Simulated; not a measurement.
# Frequency calculation of C₂H₆O

- system: C₂H₆O
- method: CCSD(T)/3-21G, RHF

The geometry was optimised with CCSD(T)/3-21G. Figures and captions count atoms from 1; the log counts them from 0 in places.

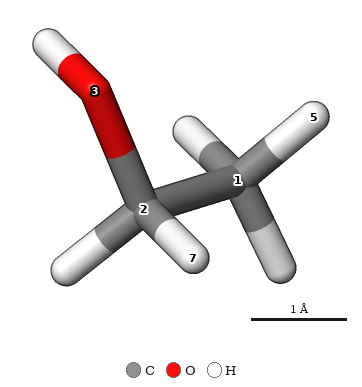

*The input geometry (stick view, seen at a tilt; atoms are numbered from 1 in the order of the input).*

### The input
```yaml
crystal:
  periodic: [false, false, false]
  atoms:
    - {symbol: C, position_ang: [-0.554404, 0.590147, -0.539247]}
    - {symbol: C, position_ang: [0.276758, -0.622175, -0.049653]}
    - {symbol: O, position_ang: [1.220506, -0.240789, 1.022703]}
    - {symbol: H, position_ang: [-1.181303, 0.311521, -1.399247]}
    - {symbol: H, position_ang: [0.126933, 1.400171, -0.833214]}
    - {symbol: H, position_ang: [-1.211565, 0.956941, 0.265675]}
    - {symbol: H, position_ang: [0.915780, -0.996420, -0.859135]}
    - {symbol: H, position_ang: [-0.393854, -1.440586, 0.266993]}
    - {symbol: H, position_ang: [0.666570, 0.089188, 1.783111]}
basis:
  gaussian:
    orbitals: 3-21G.json
magnetization:
  spin_polarized: false
  initial_magnetization: 0
correlation:
  method: ccsd_t
scf:
  omitted_lower_state_checks: [cluster_reference]
phonons:
  amplitude: 0.02
  temperatures:
    t_min: 298.15
    t_max: 298.15
    t_step: 1
```

Run on 1 thread of Arm Neoverse V1, 24 GiB of memory available, shared host.

Command:
```bash
dft run job.yaml --threads 1 --pin off --max-ram 2610MiB --events-out events.jsonl --progress --plain --runs-dir runs
```

### What the program printed
```
Functional definition: HF
  name "HF"
  exchange = exact_x
  correlation = 0
these checks for a lower state are left out or cut short: cluster_reference
495 factors; integrals over basis functions are off by at most 4.9e-4 eV
mean field evaluation 1: about -4167.6943 eV, gradient 2.7e1 eV
mean field evaluation 2: about -4167.6882 eV, gradient 2.7e1 eV
mean field evaluation 4: about -4169.3113 eV, gradient 2.2e0 eV
mean field evaluation 8: about -4169.3268 eV, gradient 7.3e-3 eV
mean field -4169.32677303 eV, -153.2199328377 hartree, gradient 4.9e-6 eV, S^2 0.000000; 0 other end points of the search recorded, 0 dependent functions left out
3 core orbitals not correlated: weight in the atoms' cores, before any rotation towards them, 1.000 or more for the frozen orbitals, at most 0.000 for the correlated occupied ones
reference -4169.32677303 eV, -153.2199328377 hartree; 10, 10 occupied and 26, 26 virtual orbitals, 495 factors
second order -8.29950600 eV of doubles, -0.00000000 eV of singles
cycle   1  -8.77490581 eV  change   -4.8e-1 eV  update   6.7e-2
cycle   2  -9.09312006 eV  change   -3.2e-1 eV  update   2.3e-2
cycle   3  -9.15621825 eV  change   -6.3e-2 eV  update   8.5e-3
cycle   4  -9.15770882 eV  change   -1.5e-3 eV  update   2.0e-3
cycle   5  -9.15858262 eV  change   -8.7e-4 eV  update   7.3e-4
cycle   6  -9.15857921 eV  change    3.4e-6 eV  update   2.2e-4
cycle   7  -9.15846456 eV  change    1.1e-4 eV  update   7.3e-5
cycle   8  -9.15846611 eV  change   -1.5e-6 eV  update   2.5e-5
cycle   9  -9.15846498 eV  change    1.1e-6 eV  update   7.4e-6
perturbative correction -0.19954540 eV, -0.0073331580 hartree
the calculation of the forces begins
these checks for a lower state are left out or cut short: starts, cluster_reference, orbital_swaps, neighbouring_geometries, increment
495 factors; integrals over basis functions are off by at most 5.1e-4 eV
mean field evaluation 16: about -4169.3167 eV, gradient 3.8e-6 eV
mean field -4169.31672744 eV, -153.2195636690 hartree, gradient 1.1e-6 eV, S^2 0.000000; 0 other end points of the search recorded, 0 dependent functions left out
[... from here on the field's lines of each further geometry are left out, up to the last ...]
3 core orbitals not correlated: weight in the atoms' cores, before any rotation towards them, 1.000 or more for the frozen orbitals, at most 0.000 for the correlated occupied ones
reference -4169.30352457 eV, -153.2190784725 hartree; 10, 10 occupied and 26, 26 virtual orbitals, 495 factors
second order -8.31491939 eV of doubles, -0.00000000 eV of singles
cycle   1  -8.78883545 eV  change   -4.7e-1 eV  update   6.8e-2
cycle   2  -9.10926029 eV  change   -3.2e-1 eV  update   2.3e-2
cycle   3  -9.17301195 eV  change   -6.4e-2 eV  update   8.6e-3
cycle   4  -9.17449571 eV  change   -1.5e-3 eV  update   2.1e-3
cycle   5  -9.17539737 eV  change   -9.0e-4 eV  update   7.5e-4
cycle   6  -9.17538382 eV  change    1.4e-5 eV  update   2.3e-4
cycle   7  -9.17526023 eV  change    1.2e-4 eV  update   7.7e-5
cycle   8  -9.17526110 eV  change   -8.7e-7 eV  update   2.6e-5
cycle   9  -9.17525994 eV  change    1.2e-6 eV  update   7.7e-6
perturbative correction -0.20087434 eV, -0.0073819959 hartree
the calculation of the forces begins
these checks for a lower state are left out or cut short: starts, cluster_reference, orbital_swaps, neighbouring_geometries, increment
495 factors; integrals over basis functions are off by at most 4.9e-4 eV
mean field -4169.33880748 eV, -153.2203750955 hartree, gradient 1.2e-6 eV, S^2 0.000000; 0 other end points of the search recorded, 0 dependent functions left out
3 core orbitals not correlated: weight in the atoms' cores, before any rotation towards them, 1.000 or more for the frozen orbitals, at most 0.000 for the correlated occupied ones
reference -4169.33880748 eV, -153.2203750955 hartree; 10, 10 occupied and 26, 26 virtual orbitals, 495 factors
second order -8.28447631 eV of doubles, -0.00000000 eV of singles
cycle   1  -8.76134531 eV  change   -4.8e-1 eV  update   6.7e-2
cycle   2  -9.07747359 eV  change   -3.2e-1 eV  update   2.2e-2
cycle   3  -9.13996664 eV  change   -6.2e-2 eV  update   8.4e-3
cycle   4  -9.14146023 eV  change   -1.5e-3 eV  update   2.0e-3
cycle   5  -9.14230807 eV  change   -8.5e-4 eV  update   7.1e-4
cycle   6  -9.14231374 eV  change   -5.7e-6 eV  update   2.1e-4
cycle   7  -9.14220738 eV  change    1.1e-4 eV  update   7.0e-5
cycle   8  -9.14220919 eV  change   -1.8e-6 eV  update   2.3e-5
cycle   9  -9.14220842 eV  change    7.7e-7 eV  update   7.1e-6
perturbative correction -0.19826883 eV, -0.0072862453 hartree
the calculation of the forces begins
Total energy: -4178.68478341 eV, -153.5638333760 hartree
Atom 0 at    -0.554404     0.590147    -0.539247 Å, force     0.002192     0.000662     0.004122 eV/Å
Atom 1 at     0.276758    -0.622175    -0.049653 Å, force     0.003458    -0.005545    -0.000344 eV/Å
Atom 2 at     1.220506    -0.240789     1.022703 Å, force    -0.002116     0.004751    -0.003341 eV/Å
Atom 3 at    -1.181303     0.311521    -1.399247 Å, force     0.002841    -0.001275     0.003522 eV/Å
Atom 4 at     0.126933     1.400171    -0.833214 Å, force    -0.002730     0.000995    -0.000497 eV/Å
Atom 5 at    -1.211565     0.956941     0.265675 Å, force     0.000948     0.002085    -0.002637 eV/Å
Atom 6 at     0.915780    -0.996420    -0.859135 Å, force     0.000518     0.000280    -0.002132 eV/Å
Atom 7 at    -0.393854    -1.440586     0.266993 Å, force    -0.004822    -0.001954    -0.001279 eV/Å
Atom 8 at     0.666570     0.089188     1.783111 Å, force    -0.000289     0.000001     0.002586 eV/Å
Dipole moment:    -0.388526     0.038263     0.003233 e Å
Vibrations: 261.51 343.32 385.88 828.03 858.73 1011.53 1078.62 1143.85 1324.55 1409.99 1425.41 1462.49 1563.82 1569.76 1585.00 2979.53 3011.54 3065.24 3086.38 3100.65 3424.85 cm⁻¹, zero-point energy 2.164808 eV
Checks for a lower state left out: cluster_reference
```

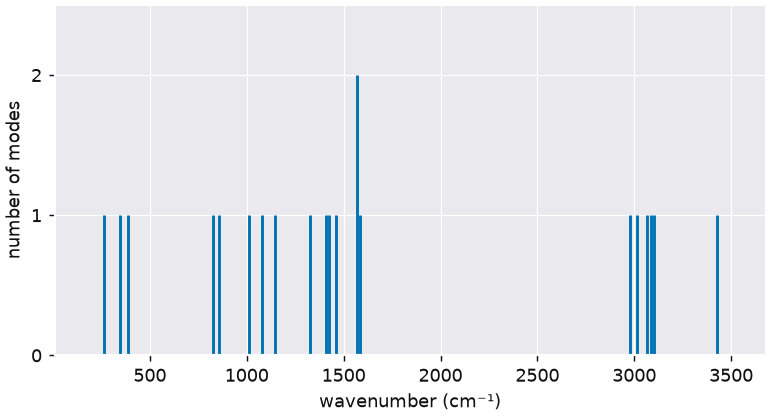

*Harmonic vibrational wavenumbers from the force constants; neighbouring modes closer than 14 cm⁻¹ are counted in one stick.*

21 modes from 262 to 3425 cm⁻¹, none imaginary.

### Results in brief

- outcome: converged
- total energy: −153.563833 hartree
- SCF energy: −153.219933 hartree
- MP2 energy: −153.524934 hartree
- CCSD energy: −153.556500 hartree
- correlation energy: −0.343901 hartree
- (T) correction: −0.007333 hartree
- basis functions: 39
- largest force: 0.007 eV/Å
- T1 diagnostic: 0.008
- SCF solution under orbital rotations: stable
- zero-point energy: 0.079555 hartree
- wavenumbers, lowest and highest: 262 and 3425 cm⁻¹
- wall time: 74 s
- peak memory: 0.12 GiB
